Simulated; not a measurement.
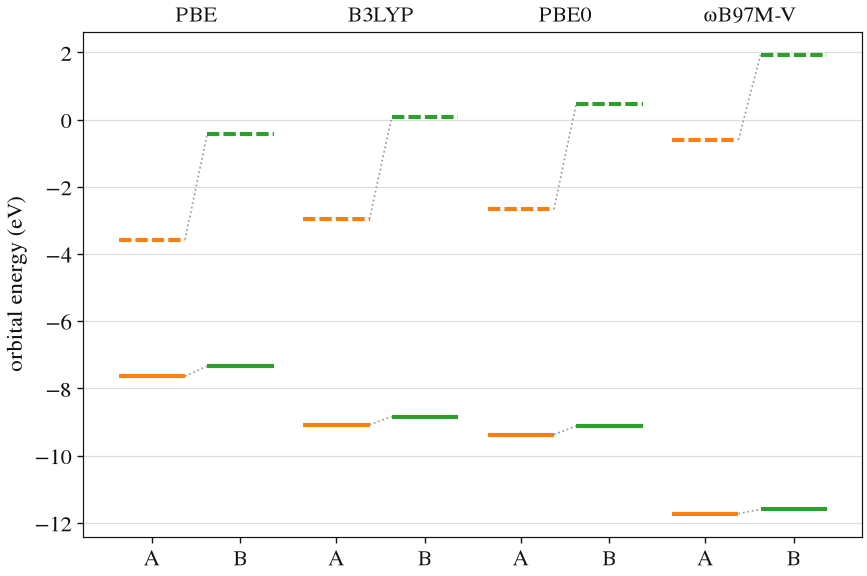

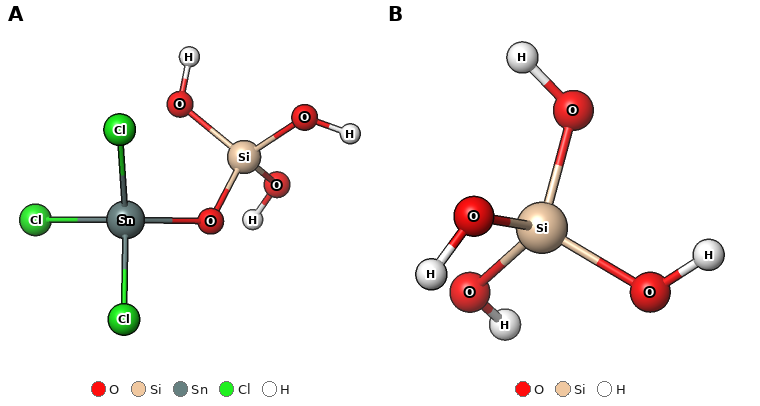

One change: A, SnSiH₃O₄Cl₃ (SMILES O[Si](O)(O)[O][Sn]([Cl])([Cl])[Cl]), becomes B, SiH₄O₄ (SMILES O[Si](O)(O)O). SnCl₃ (bound through Sn) on O is replaced by H. HOMO (solid) and LUMO (dashed) computed in def2-TZVPP at PBE0-D4/def2-TZVP geometries, both minima by their frequencies, gas phase. Empty levels above zero depend strongly on the basis.

Question: What does the change do to HOMO and LUMO?

Answer: PBE: the HOMO rises by 0.30 eV, the LUMO rises by 3.14 eV, and the separation goes from 4.07 to 6.91 eV. B3LYP: the HOMO rises by 0.24 eV, the LUMO rises by 3.02 eV, and the separation goes from 6.12 to 8.90 eV. PBE0: the HOMO rises by 0.25 eV, the LUMO rises by 3.13 eV, and the separation goes from 6.71 to 9.58 eV. ωB97M-V: the HOMO rises by 0.13 eV, the LUMO rises by 2.53 eV, and the separation goes from 11.13 to 13.53 eV.

Question: Do the functionals agree on the effect?

Answer: They agree on the direction for both levels; the HOMO shift lies between 0.13 and 0.30 eV and the LUMO shift between 2.53 and 3.14 eV, while the separations themselves differ by up to 7.1 eV between functionals.

Caveats: core potentials past krypton; spin-orbit coupling is left out, and with Sn it can shift these values; one conformer of each flexible molecule.
